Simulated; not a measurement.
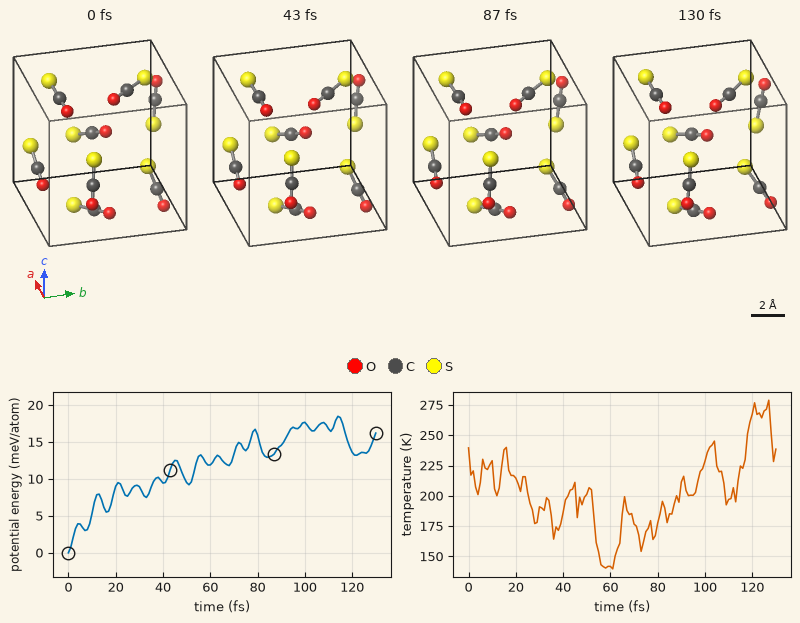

First-principles dynamics of a periodic cell with 8 OCS at 1.202 g/cm³, 130 fs long. Frames and the history of the run. Style: ball-and-stick. Shown: the simulation cell, from a free direction.

The calculation used DFT PBE, scalar-relativistic, plane waves, PAW. Settings: plane-wave cutoff 420 eV; k-point mesh 1 × 1 × 1; Fermi-Dirac smearing 0.02 eV; low-accuracy preset; Langevin thermostat (NVT); set temperature 250 K; time step 1 fs; friction 0.02 per fs.

What happens in this trajectory?

Over the second half the temperature averages 211 K (spread ±32 K). The potential energy in the second half lies on average 15.2 meV per atom above the first frame. Root-mean-square distances from the starting positions over the second half, with the common drift of all atoms taken out: O 0.37 Å, C 0.25 Å, S 0.19 Å. The heavy atoms stay within a fraction of a molecule's size of their starting places; so short a run doesn't tell a liquid from a solid.

Limits of the set-up: the program's low-accuracy preset was used.

Time and hardware: the PBE dynamics run behind this (24 atoms in its input) took 7.5 min (wall time) on one thread of Arm Neoverse V2. The command was `dft run input.yaml --threads 1 --pin off --max-ram 3072MiB --backend cpu --events-out ev --progress --plain --runs-dir out`. The host was shared, and the program was a development build.
